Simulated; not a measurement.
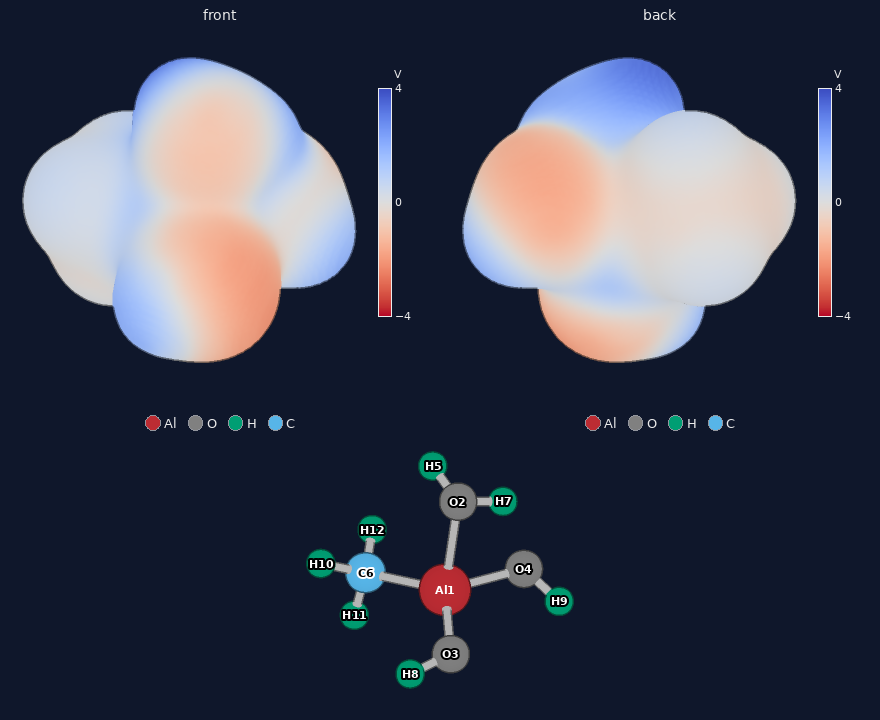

*CH$_{7}$AlO$_{3}$. The molecular electrostatic potential painted on the density surface at 0.002 e/bohr³, seen from the front and from behind; red is negative and blue positive. The bare structure is drawn below in the same view.*

Method: UKS BLYP-D4/6-31G*.

```xyz
12

Al    0.3988   -0.0709    0.2741
O     0.1754    1.6105   -0.8945
O     1.2351    0.3733    1.7378
O     1.5425   -0.5147   -1.0200
H    -0.6485    1.5618   -1.4279
C    -1.4118   -0.8555    0.2515
H     0.9011    1.2024   -1.4610
H     0.7119    0.5115    2.5490
H     2.4569   -0.7205   -0.7481
H    -2.1727   -0.2120    0.7300
H    -1.4305   -1.8218    0.7867
H    -1.7582   -1.0640   -0.7777
```

### Which sites attract a positive test charge, and which a negative one?

A positive charge is drawn to the negative regions and a negative charge to the positive ones. The most negative region (about −2.0 V) lies over O3, the most positive (about +3.1 V) over H5. O3 is a likely acceptor of a hydrogen bond.

A run of the BLYP-D4/6-31G* relaxation behind this (12 atoms in its input) took 70 s of wall time on 2 threads of Arm Neoverse N1. Launch command: `dft run input.yaml --threads 2 --pin off --max-ram 3072MiB --backend cpu --events-out ev --progress --plain --runs-dir out`. The host was shared with other jobs. The program was a development build.
